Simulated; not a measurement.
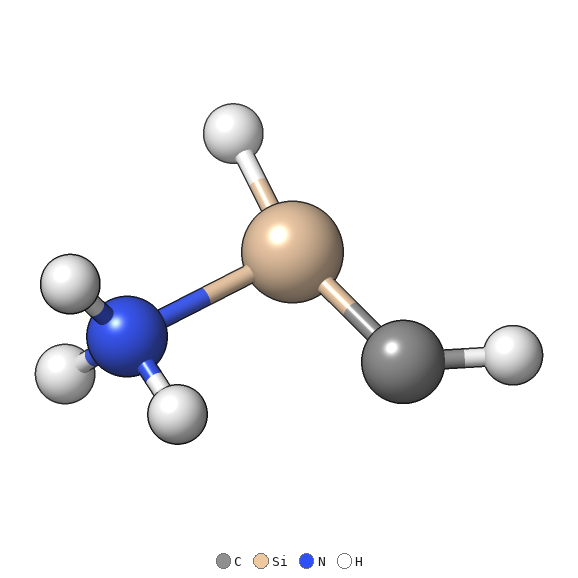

Computed geometry: PBE0-D4/def2-TZVP optimisation. No frequency run is at hand to confirm it as a minimum. Level of theory: RKS PBE-D4/def2-TZVPP.

What is the dispersion correction?

−13.2 kJ/mol.

The PBE-D4/def2-TZVPP run behind this (8 atoms in its input) took 3.9 s of wall time on 2 threads of Intel Xeon at 2.5 GHz. The host was shared with other jobs. The program was a development build.
